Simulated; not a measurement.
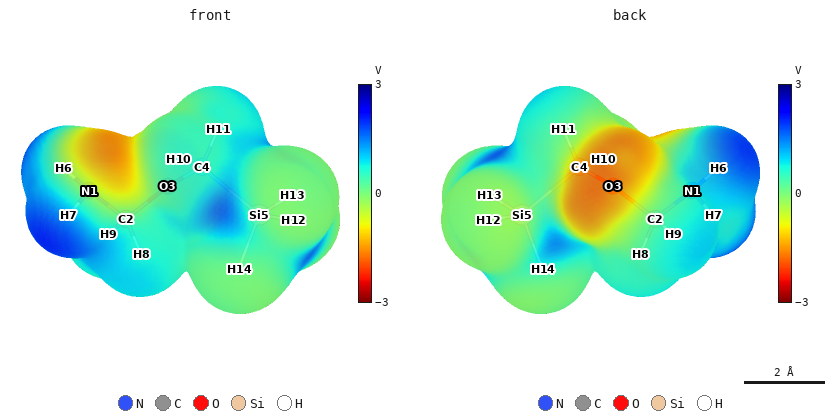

The picture shows: C2H9NOSi (SMILES NCOC[SiH3]). The molecular electrostatic potential painted on the density surface at 0.004 e/bohr³, seen from the front and from behind; red is negative and blue positive.

Computed with RKS B3LYP-D4/def2-SVP.

```xyz
14

N    -0.5781    2.2035    0.2629
C    -1.4893    1.0927    0.1223
O    -0.8629   -0.0350   -0.4394
C     0.1853   -0.5912    0.3515
Si   -0.4756   -1.9064    1.5644
H    -0.4457    2.7077   -0.6121
H    -0.8793    2.8622    0.9770
H    -1.8962    0.8672    1.1290
H    -2.3471    1.2831   -0.5504
H     0.7432    0.2080    0.8718
H     0.8982   -1.0702   -0.3410
H    -1.0773   -3.0449    0.8126
H     0.6385   -2.4229    2.4172
H    -1.5241   -1.3264    2.4554
```

> Where is the surface potential most negative and most positive?

The most negative region (about −1.8 V) lies over O3, the most positive (about +2.1 V) over H7. O3 is a likely acceptor of a hydrogen bond.

Timing: the B3LYP-D4/def2-SVP relaxation behind this (14 atoms in its input) needed 81 s of wall time on 2 threads of Arm Neoverse V1, with a peak memory of 0.28 GiB. The host was shared with other jobs. The program was a development build.
